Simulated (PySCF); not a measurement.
**C3H4N2, SMILES `c1c[nH]cn1`: what the electrons do**

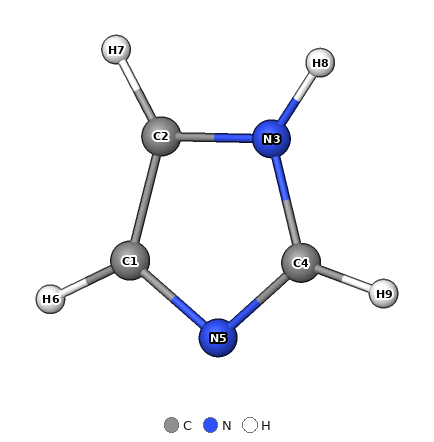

The molecule, with its atoms numbered as below. No frequency check shows the geometry to be a minimum.

Coordinates in Å:

```
C1       1.1591    0.1208    0.0000
C2       0.4567   -1.0488    0.0000
N3      -0.8611   -0.6866    0.0000
C4      -0.8913    0.6681    0.0000
N5       0.3058    1.1781    0.0000
H6       2.2197    0.2702    0.0000
H7       0.7699   -2.0723    0.0000
H8      -1.6491   -1.3130    0.0000
H9      -1.8008    1.2347    0.0000
```

## 1. Bonding charge

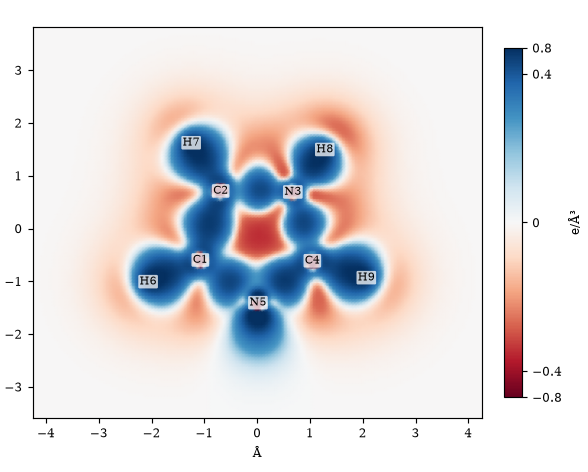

Deformation density (molecule less spherical, spin-averaged free atoms) in the molecular plane; colour scale in e/Å³, logarithmic beyond ±0.1; blue: gain, red: loss.

Computed with PySCF, PBE0/6-311+G**, geometry: GFN2-xTB.

> Describe the bonding that the map shows.

N3–H8: +0.85 e/Å³ at the bond critical point (bond length 1.01 Å). C4–H9: +0.78 e/Å³ at the bond critical point (bond length 1.07 Å). C1–H6: +0.76 e/Å³ at the bond critical point (bond length 1.07 Å). C2–H7: +0.75 e/Å³ at the bond critical point (bond length 1.07 Å). C1–C2: +0.66 e/Å³ at the bond critical point (bond length 1.36 Å). C4–N5: +0.61 e/Å³ at the bond critical point (bond length 1.30 Å). C1–N5: +0.44 e/Å³ at the bond critical point (bond length 1.36 Å). N3–C4: +0.31 e/Å³ at the bond critical point (bond length 1.35 Å). C2–N3: +0.26 e/Å³ at the bond critical point (bond length 1.37 Å). In all, 2.1 electrons gather in the regions of gain relative to the promolecule.

> Where do the Hirshfeld charges lie?

The highest Hirshfeld charge is on H8 (+0.16 e), the lowest on N5 (−0.22 e).

```tsv
atom	charge (e)
C1	−0.05
C2	−0.04
N3	−0.07
C4	+0.03
N5	−0.22
H6	+0.06
H7	+0.06
H8	+0.16
H9	+0.07
```

## 2. Bond critical points

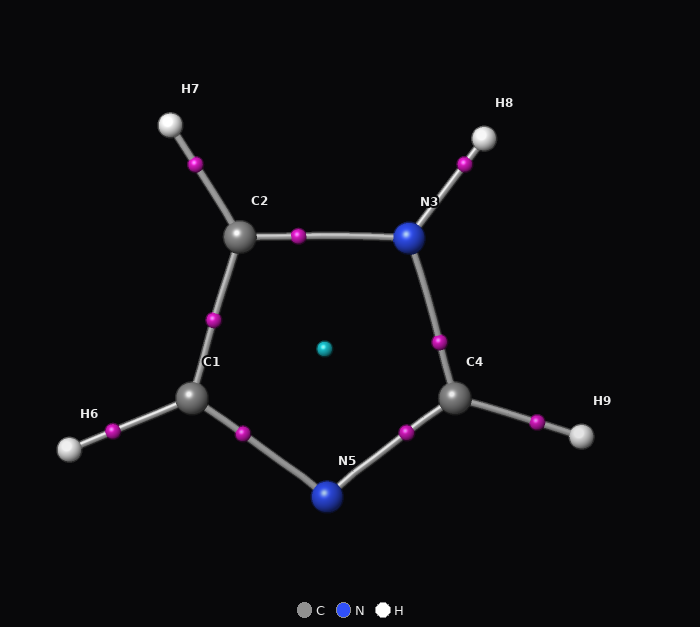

Molecular graph of the electron density (QTAIM): bond paths, bond critical points (magenta), ring points (cyan, if any); weak paths are dashed.

> How many critical points of each kind are there, and does the count close?

9 nuclei, 9 bond, 1 ring and 0 cage critical points: 9 − 9 + 1 − 0 = 1, as the Poincaré–Hopf relation requires.

> What does the calculation give at each kind of bond critical point?

| bond | length (Å) | ρ (a.u.) | ∇²ρ (a.u.) | ε | H (a.u.) |
| --- | --- | --- | --- | --- | --- |
| C4–N5 | 1.301 | 0.371 | −1.04 | 0.27 | −0.568 |
| N3–H8 | 1.007 | 0.341 | −1.74 | 0.04 | −0.485 |
| C1–C2 | 1.364 | 0.325 | −0.92 | 0.34 | −0.356 |
| C1–N5 | 1.359 | 0.325 | −0.90 | 0.13 | −0.458 |
| N3–C4 | 1.355 | 0.312 | −0.60 | 0.20 | −0.455 |
| C2–N3 | 1.367 | 0.301 | −0.53 | 0.16 | −0.435 |
| C4–H9 | 1.072 | 0.291 | −1.05 | 0.05 | −0.297 |
| C1–H6 | 1.071 | 0.290 | −1.04 | 0.04 | −0.296 |
| C2–H7 | 1.070 | 0.288 | −1.02 | 0.05 | −0.293 |

> What kind of interaction is C4–H9?

Shared-shell (covalent): ρ = 0.291, ∇²ρ = −1.05, H = −0.297 a.u.

## 3. Local ionisation energy

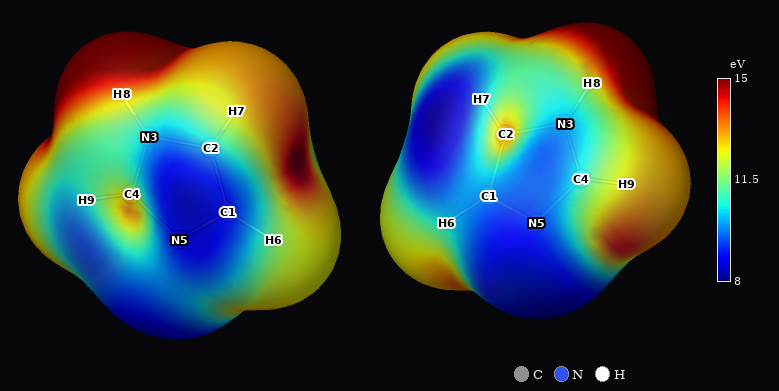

Average local ionisation energy on the surface of electron density 0.001 a.u. (back view left, front view right).

> Where are the most loosely bound electrons on this surface?

The lowest value is 8.3 eV, 2.0 Å from N5. Further minima include 8.4 eV, off the molecular plane, over C2 (2.1 Å), and at like points elsewhere. For comparison, the highest occupied orbital lies at −6.7 eV.

> What volume does the surface enclose, and what is the dipole moment?

About 90 Å³; the dipole moment is 3.8 D.

## 4. Removing or adding an electron

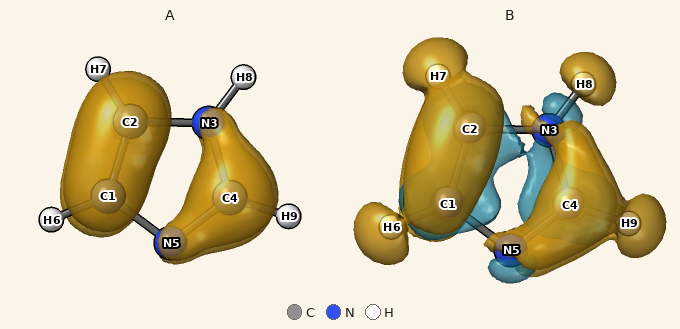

The Fukui function f⁻ from two separate SCF calculations and the density of the HOMO, at ±0.02 e/Å³ (yellow positive, teal negative).

Level of theory: B3LYP/def2-TZVP (PySCF), at a geometry from GFN2-xTB.

> Which panel is which, and how good is the frozen-orbital picture?

B is f⁻ (it has negative regions), A the HOMO density. The HOMO lies on C2 (31 %), C1 (25 %) and C4 (22 %); f⁻ (Hirshfeld-condensed) is largest on C2 (0.20), C1 (0.17) and C4 (0.17); the vertical ionisation energy is 8.94 eV (the stability of the cation's solution wasn't checked). Relaxation shifts 23 % of the electron between atoms. The orbital energy is −6.47 eV.

The PySCF runs shown took 8 s and 52 s on 1 thread of Intel(R) Xeon(R) 6975P-C (Granite Rapids) (shared host).
